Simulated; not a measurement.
# Li on Ti(0001): the work function

The potential energy of an electron, averaged over planes parallel to the surface, for a clean slab of Ti(0001) and one with Li on its upper face (PBE). Zero is each slab's Fermi level.

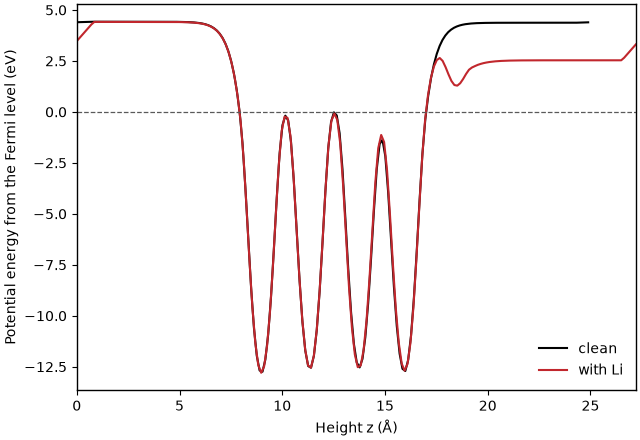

There is one Li atom to 30.1 Å² of surface. Li lowers the work function of the covered face from 4.37 to 2.53 eV; the bare lower face of the same slab stays at 4.41 eV. A drop means that the layer carries a dipole with its positive end outwards, of 0.31 e Å for each adsorbate. The slopes at the cell's edges are the counter-step of the dipole correction.

Values given without a source come from calculations.

Measured cost of the runs behind these results (PBE, cutoff 420 eV), all on 4 threads of Arm Neoverse V1, shared host:

| run | formula | atoms | k-mesh | wall time |
| --- | --- | --- | --- | --- |
| relaxation of atoms | Ti | 4 | 12×12×1 | 9.6 s |
| relaxation of atoms and DOS | LiTi16 | 17 | 6×6×1 | 69 s |
